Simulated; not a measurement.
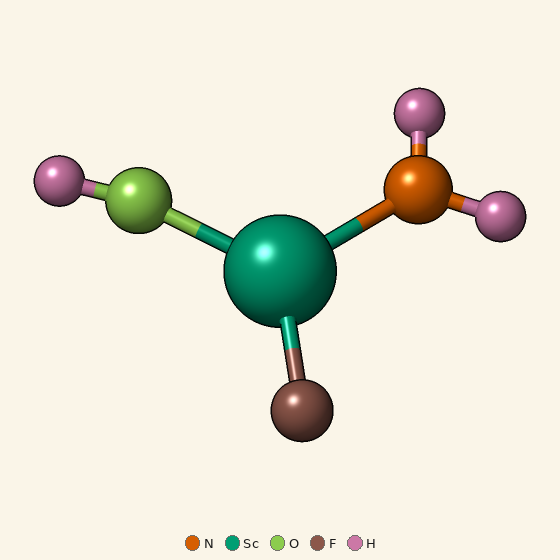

The structure as it stands in the input.

The calculation was set up as follows.

```yaml
crystal:
  periodic: [false, false, false]
  atoms:
    - {symbol: N, position_ang: [-0.824001, 1.182119, -0.182924]}
    - {symbol: Sc, position_ang: [-0.003745, -0.616374, -0.241747]}
    - {symbol: O, position_ang: [1.504220, -0.889904, 0.825277]}
    - {symbol: F, position_ang: [-0.795832, -1.882136, -1.348414]}
    - {symbol: H, position_ang: [-1.639503, 1.486401, -0.699880]}
    - {symbol: H, position_ang: [-0.504047, 1.966556, 0.370583]}
    - {symbol: H, position_ang: [2.262908, -1.246653, 1.277115]}
basis:
  gaussian: {orbitals: def2-SVP}
hamiltonian: {xc: {name: revPBE}}
md: {timestep: 2 fs, n_steps: 20, ensemble: nvt_nose_hoover, temperature: 500, initial_velocities: maxwell_boltzmann, seed: 182}
```

Command:

```sh
dft run in.yaml --threads 2 --pin off --events-out ev --progress --plain --max-ram 32768MiB --backend cpu
```

What the program printed (its end):

```
mean field -26995.24170167 eV, -992.0568345043 hartree, gradient 1.4e-5 eV, S^2 0.000000; 1 other end points of the search recorded, 0 dependent functions left out
the calculation of the forces begins
reference -26995.24183159 eV, -992.0568392787 hartree; 24, 24 occupied and 64, 64 virtual orbitals, 1019 factors
md step    20: t =    40.00 fs  T =   323.9 K  F+E_penalty+E_count = -26995.24170167 eV  E_kin = 0.209355 eV  conserved = -26995.04557508 eV  (28 SCF iters)
Total energy: -26995.24183159 eV, -992.0568392787 hartree
Atom 0 at    -0.837831     1.123885    -0.172574 Å, force    -1.361615     1.601043    -0.379652 eV/Å
Atom 1 at     0.035570    -0.635011    -0.274447 Å, force    -0.588073     1.072360    -0.146741 eV/Å
Atom 2 at     1.473313    -0.821753     0.870211 Å, force     0.100357     0.667694     0.241553 eV/Å
Atom 3 at    -0.836752    -1.833352    -1.313465 Å, force    -0.455167    -1.032893    -0.700566 eV/Å
Atom 4 at    -1.725209     1.498678    -0.680031 Å, force     1.741572    -0.661990     1.041834 eV/Å
Atom 5 at    -0.477580     1.893276     0.449866 Å, force    -0.458420    -0.560308    -0.596786 eV/Å
Atom 6 at     2.022742    -1.546386     1.120663 Å, force     1.021346    -1.085906     0.540358 eV/Å
Dipole moment:     0.211769     0.017823     0.085886 e Å
```

The run converged.

The calculation behind this (7 atoms in its input) took 37 s (wall time) on 2 threads (processor not recorded). The program was a development build.
